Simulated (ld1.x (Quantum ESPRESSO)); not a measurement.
**A PAW potential for In, from input to tests**

Task: generate the file, and judge it by its errors in other configurations, its logarithmic derivatives, its ghosts and its cutoff.

Program: ld1.x (Quantum ESPRESSO) 7.5. Reference atom: LDA (PW92), scalar-relativistic, spherical and spin-unpolarised. All values are calculated.

## Step 1: The atom and the settings

Typed settings, in words:

```
element                 : indium (In, Z = 49)
type                    : PAW
frozen core             : [Kr]
valence charge          : 13
reference configuration : 4d10 5s2 5p1
partial waves           : 5s (bound): rcut 1.94, rcutus 2.32 bohr; 5s channel at 0.55 Ry: rcut 1.94, rcutus 2.32 bohr; 5p (bound): rcut 1.88, rcutus 2.32 bohr; 5p channel at 2.75 Ry: rcut 1.88, rcutus 2.32 bohr; 4d (bound): rcut 0.94, rcutus 1.32 bohr; 4d channel at 0.4 Ry: rcut 0.94, rcutus 1.32 bohr
local potential         : all-electron potential smoothed inside 1.80 bohr (lloc = -1)
core correction         : not asked for
augmentation charge     : BG, radius 0.94 bohr
```

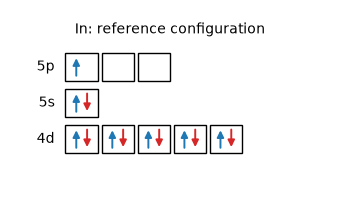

The outer shells as boxes. The arrows follow Hund's rule for the drawing; the calculation itself is spin-unpolarised.

## Step 2: Generation

File In.in:

```
 &input
   title='In', zed=49., rel=1, dft='PW', iswitch=3,
   config='[Kr] 4d10 5s2 5p1',
   nld=3, rlderiv=2.55, eminld=-3.0, emaxld=5.0, deld=0.02
 /
 &inputp
   pseudotype=3, lpaw=.true., tm=.true., lloc=-1, rcloc=1.80,
   nlcc=.false.,
   which_augfun='BG', rmatch_augfun=0.94,
   file_pseudopw='In.UPF', file_wfcaegen='ae.wfc', file_wfcncgen='nc.wfc', file_beta='beta', file_chi='chi', file_wfcusgen='us.wfc'
 /
6
5S  1  0   2.00   0.00  1.94  2.32  0.0
5S  1  0   0.00   0.55  1.94  2.32  0.0
5P  2  1   1.00   0.00  1.88  2.32  0.0
5P  2  1   0.00   2.75  1.88  2.32  0.0
4D  3  2  10.00   0.00  0.94  1.32  0.0
4D  3  2   0.00   0.40  0.94  1.32  0.0
 &test
   configts(1)='4d10 5s2 5p1'
 /
```

Launch:

```bash
$ ld1.x < In.in > In.out
```

What the program wrote to In.out (without the banner and most projector matrices):

```text
     Program LD1 v.7.5
     --------------------------- All-electron run ----------------------------

     In
     scalar relativistic calculation

     atomic number is 49.00
     dft =PW   lsd =0 sic =0 latt =0  beta=0.20 tr2=1.0E-14
     Exchange-correlation= PW
                           (   1   4   0   0   0   0   0)
     mesh =1241 r(mesh) = 100.30140 a.u. xmin = -7.00 dx = 0.01250
     1 Ry =  13.60569312 eV, c = 137.03599908

     n l     nl                  e(Ry)          e(Ha)          e(eV)
     1 0     1S 1( 2.00)     -2037.4661     -1018.7331    -27721.1385
     2 0     2S 1( 2.00)      -305.1342      -152.5671     -4151.5617
     2 1     2P 1( 6.00)      -274.0455      -137.0228     -3728.5796
     3 0     3S 1( 2.00)       -57.8624       -28.9312      -787.2575
     3 1     3P 1( 6.00)       -47.6810       -23.8405      -648.7324
     4 0     4S 1( 2.00)        -8.7807        -4.3903      -119.4670
     4 1     4P 1( 6.00)        -5.7367        -2.8684       -78.0519
     3 2     3D 1(10.00)       -31.8253       -15.9126      -433.0051
     4 2     4D 1(10.00)        -1.3757        -0.6879       -18.7175
     5 0     5S 1( 2.00)        -0.6234        -0.3117        -8.4820
     5 1     5P 1( 1.00)        -0.1983        -0.0992        -2.6980

     final scf error:  9.3E-15 reached in  29 iterations

     Etot =  -11752.893633 Ry,   -5876.446817 Ha, -159906.264078 eV

     Ekin =   12247.002602 Ry,    6123.501301 Ha,  166628.959076 eV
     Encl =  -28428.151420 Ry,  -14214.075710 Ha, -386784.704277 eV
     Eh   =    4736.769573 Ry,    2368.384786 Ha,   64447.033201 eV
     Exc  =    -308.514387 Ry,    -154.257194 Ha,   -4197.552077 eV

     normalization and overlap integrals

     s(1S/1S) =  1.000000  <r> =   0.0297  <r2> =    0.0012  r(max) =   0.0192
     s(2S/2S) =  1.000000  <r> =   0.1286  <r2> =    0.0195  r(max) =   0.1090
     s(2P/2P) =  1.000000  <r> =   0.1122  <r2> =    0.0154  r(max) =   0.0870
     s(3S/3S) =  1.000000  <r> =   0.3492  <r2> =    0.1395  r(max) =   0.3153
     s(3P/3P) =  1.000000  <r> =   0.3476  <r2> =    0.1403  r(max) =   0.3075
     s(4S/4S) =  1.000000  <r> =   0.8476  <r2> =    0.8141  r(max) =   0.7658
     s(4P/4P) =  1.000000  <r> =   0.9216  <r2> =    0.9730  r(max) =   0.8152
     s(3D/3D) =  1.000000  <r> =   0.3246  <r2> =    0.1252  r(max) =   0.2581
     s(4D/4D) =  1.000000  <r> =   1.1851  <r2> =    1.6911  r(max) =   0.9354
     s(5S/5S) =  1.000000  <r> =   2.5935  <r2> =    7.7315  r(max) =   2.1344
     s(5P/5P) =  1.000000  <r> =   3.6762  <r2> =   15.9915  r(max) =   2.8453

     ------------------------ End of All-electron run ------------------------

     --------------------- Generating PAW atomic setup --------------------

      Generating local potential from pseudized AE potential:
      Matching radius rcloc =   1.8000

      Local pseudo, rcloc= 1.792 Estimated cut-off energy=     7.79 Ry

      Computing core charge for PAW:

       r > 0.68 : true rho core
       r < 0.68 : rho core = a sin(br)/r    a=  23.11  b=   3.08

      Integrated core pseudo-charge :  11.23
      Wfc-us  5S rcutus= 2.301  Estimated cut-off energy=     8.60 Ry
      Wfc-us  5S rcutus= 2.301  Estimated cut-off energy=    10.87 Ry
      Wfc-us  5P rcutus= 2.301  Estimated cut-off energy=    13.61 Ry
      Wfc-us  5P rcutus= 2.301  Estimated cut-off energy=    19.67 Ry
      Wfc-us  4D rcutus= 1.327  Estimated cut-off energy=    65.61 Ry
      Wfc-us  4D rcutus= 1.327  Estimated cut-off energy=    74.28 Ry

     Required augmentation: BG   radius:    0.940000
     Message from routine us2paw:
     WARNING: using Bloechl style augmentation functions is not a good idea, as analytical overlap are not implemented in pwscf: use BESSEL or GAUSS instead.
     Message from routine us2paw:
     WARNING: using Bloechl style augmentation functions is not a good idea, as analytical overlap are not implemented in pwscf: use BESSEL or GAUSS instead.
     Message from routine us2paw:
     WARNING: using Bloechl style augmentation functions is not a good idea, as analytical overlap are not implemented in pwscf: use BESSEL or GAUSS instead.
     Message from routine us2paw:
     WARNING: using Bloechl style augmentation functions is not a good idea, as analytical overlap are not implemented in pwscf: use BESSEL or GAUSS instead.
     [... 1 repeated line left out ...]
     WARNING: using Bloechl style augmentation functions is not a good idea, as analytical overlap are not implemented in pwscf: use BESSEL or GAUSS instead.
     [... 1 repeated line left out ...]
     WARNING: using Bloechl style augmentation functions is not a good idea, as analytical overlap are not implemented in pwscf: use BESSEL or GAUSS instead.
     [... 1 repeated line left out ...]
     WARNING: using Bloechl style augmentation functions is not a good idea, as analytical overlap are not implemented in pwscf: use BESSEL or GAUSS instead.
     [... 1 repeated line left out ...]
     WARNING: using Bloechl style augmentation functions is not a good idea, as analytical overlap are not implemented in pwscf: use BESSEL or GAUSS instead.
     [... 1 repeated line left out ...]
     WARNING: using Bloechl style augmentation functions is not a good idea, as analytical overlap are not implemented in pwscf: use BESSEL or GAUSS instead.
     [... 1 repeated line left out ...]
     WARNING: using Bloechl style augmentation functions is not a good idea, as analytical overlap are not implemented in pwscf: use BESSEL or GAUSS instead.
     [... 1 repeated line left out ...]
     WARNING: using Bloechl style augmentation functions is not a good idea, as analytical overlap are not implemented in pwscf: use BESSEL or GAUSS instead.
     [... 1 repeated line left out ...]
     WARNING: using Bloechl style augmentation functions is not a good idea, as analytical overlap are not implemented in pwscf: use BESSEL or GAUSS instead.
     [... 1 repeated line left out ...]
     WARNING: using Bloechl style augmentation functions is not a good idea, as analytical overlap are not implemented in pwscf: use BESSEL or GAUSS instead.
     [... 1 repeated line left out ...]
     WARNING: using Bloechl style augmentation functions is not a good idea, as analytical overlap are not implemented in pwscf: use BESSEL or GAUSS instead.
     [... 1 repeated line left out ...]
     WARNING: using Bloechl style augmentation functions is not a good idea, as analytical overlap are not implemented in pwscf: use BESSEL or GAUSS instead.
     [... 1 repeated line left out ...]
     WARNING: using Bloechl style augmentation functions is not a good idea, as analytical overlap are not implemented in pwscf: use BESSEL or GAUSS instead.
     [... 1 repeated line left out ...]
     WARNING: using Bloechl style augmentation functions is not a good idea, as analytical overlap are not implemented in pwscf: use BESSEL or GAUSS instead.
     [... 1 repeated line left out ...]
     WARNING: using Bloechl style augmentation functions is not a good idea, as analytical overlap are not implemented in pwscf: use BESSEL or GAUSS instead.
     [... 1 repeated line left out ...]
     WARNING: using Bloechl style augmentation functions is not a good idea, as analytical overlap are not implemented in pwscf: use BESSEL or GAUSS instead.
     [... 1 repeated line left out ...]
     WARNING: using Bloechl style augmentation functions is not a good idea, as analytical overlap are not implemented in pwscf: use BESSEL or GAUSS instead.
     [... 1 repeated line left out ...]
     WARNING: using Bloechl style augmentation functions is not a good idea, as analytical overlap are not implemented in pwscf: use BESSEL or GAUSS instead.
     [... 1 repeated line left out ...]
     WARNING: using Bloechl style augmentation functions is not a good idea, as analytical overlap are not implemented in pwscf: use BESSEL or GAUSS instead.
     [... 1 repeated line left out ...]
     WARNING: using Bloechl style augmentation functions is not a good idea, as analytical overlap are not implemented in pwscf: use BESSEL or GAUSS instead.
     [... 1 repeated line left out ...]
     WARNING: using Bloechl style augmentation functions is not a good idea, as analytical overlap are not implemented in pwscf: use BESSEL or GAUSS instead.
     [... 1 repeated line left out ...]
     WARNING: using Bloechl style augmentation functions is not a good idea, as analytical overlap are not implemented in pwscf: use BESSEL or GAUSS instead.
     [... 1 repeated line left out ...]
     WARNING: using Bloechl style augmentation functions is not a good idea, as analytical overlap are not implemented in pwscf: use BESSEL or GAUSS instead.
     Gaussians generated with zeta:    35.017436

     Estimated PAW energy = -400.115196 Ryd

     The PAW screened D coefficients
     1.65477     1.53048     0.00000     0.00000     0.00000     0.00000
     1.53048     1.42383     0.00000     0.00000     0.00000     0.00000
     0.00000     0.00000     0.26604     0.48923     0.00000     0.00000
     0.00000     0.00000     0.48923     0.93317     0.00000     0.00000
     0.00000     0.00000     0.00000     0.00000    -3.08000    -1.98845
     0.00000     0.00000     0.00000     0.00000    -1.98845    -1.28370

     The PAW descreened D coefficients (US)
    -1.19422    -1.11019     0.00000     0.00000     0.00000     0.00000
    -1.11019    -1.02895     0.00000     0.00000     0.00000     0.00000
     0.00000     0.00000    -0.03980    -0.21391     0.00000     0.00000
     0.00000     0.00000    -0.21391    -0.56818     0.00000     0.00000
     0.00000     0.00000     0.00000     0.00000    -1.52941    -0.87019
     0.00000     0.00000     0.00000     0.00000    -0.87019    -0.46762

     ------------------- End of pseudopotential generation -------------------

     [... the all-electron block is printed once more ...]


     Computing logarithmic derivative in   2.55857
     Computing logarithmic derivative in   2.55857
     Computing the partial wave expansion
     R is outside the sphere for l=    0 j= 0.00
     R is outside the sphere for l=    0 j= 0.00
     R is outside the sphere for l=    1 j= 0.00
     R is outside the sphere for l=    1 j= 0.00
     R is outside the sphere for l=    2 j= 0.00
     R is outside the sphere for l=    2 j= 0.00

     ---------------------- Testing the pseudopotential ----------------------

     In
     scalar relativistic calculation

     atomic number is 49.00   valence charge is 13.00
     dft = SLA  PW   NOGX NOGC   lsd =0 sic =0 latt =0  beta=0.20 tr2=1.0E-14
     mesh =1241 r(mesh) = 100.30140 xmin = -7.00 dx = 0.01250

     n l     nl             e AE (Ry)        e PS (Ry)    De AE-PS (Ry)
     3 2     4D   1(10.00)       -1.37571       -1.37572        0.00001
     1 0     5S   1( 2.00)       -0.62342       -0.62342        0.00000
     2 1     5P   1( 1.00)       -0.19830       -0.19830        0.00000

     eps = 3.1E-16  iter =  6

     Etot =  -11752.893633 Ry,   -5876.446817 Ha, -159906.264078 eV
     Etotps =  -400.115225 Ry,    -200.057612 Ha,   -5443.844961 eV

     Ekin =     221.614565 Ry,     110.807283 Ha,    3015.219765 eV
     Encl =    -416.500376 Ry,    -208.250188 Ha,   -5666.776298 eV
     Ehrt =     103.284587 Ry,      51.642293 Ha,    1405.258389 eV
     Ecxc =    -308.514001 Ry,    -154.257000 Ha,   -4197.546818 eV

     ---------------------- End of pseudopotential test ----------------------
```

It took 1.5 s on 1 thread of Neoverse-V2, shared host. This counts the later configuration tests of the new file too.

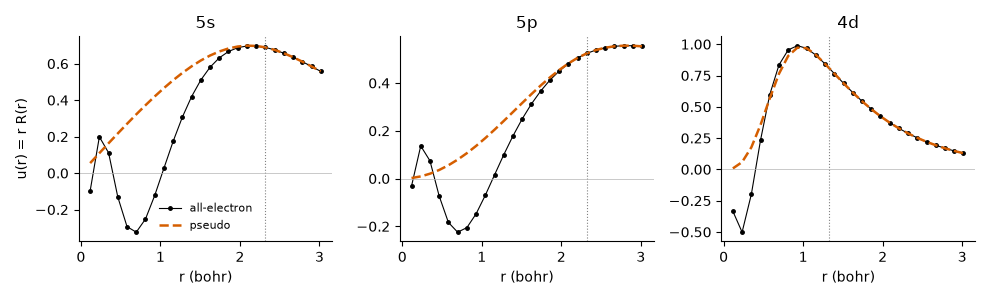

All-electron and pseudo partial waves (5s, 5p, 4d), with the matching radii dotted. The curves join 26 sampled radii, too few to resolve the innermost nodes.

(Continued in part 2 of 2.)
